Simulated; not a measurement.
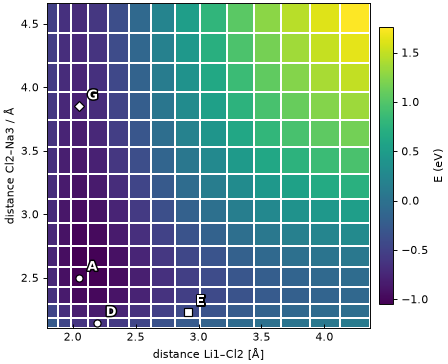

The system Li + ClNa, spin multiplicity 2. The first coordinate is: distance Li1–Cl2; the second: distance Cl2–Na3. Nothing is relaxed (the angle Li1–Cl2–Na3 is fixed at 140 degrees). The scan uses a 14 × 14 grid. Points are written as (first, second). Energies are in eV, from Li far from the relaxed ClNa (each part in its own basis). The D4 coefficients can switch as the alkali atoms part, which puts small steps into the map. Level of theory: UKS PBE0-D4/def2-TZVPD.

The picture shows one coloured cell a grid point, lettered points.

Rank the lettered points by energy, lowest first.

A (−1.05 eV), G (−0.79 eV), D (−0.64 eV), E (−0.42 eV).

Run time: the run behind this (3 atoms in its input) needed 46 min of wall time on one thread of Arm Neoverse N1. The host was shared with other jobs. The program was a development build.
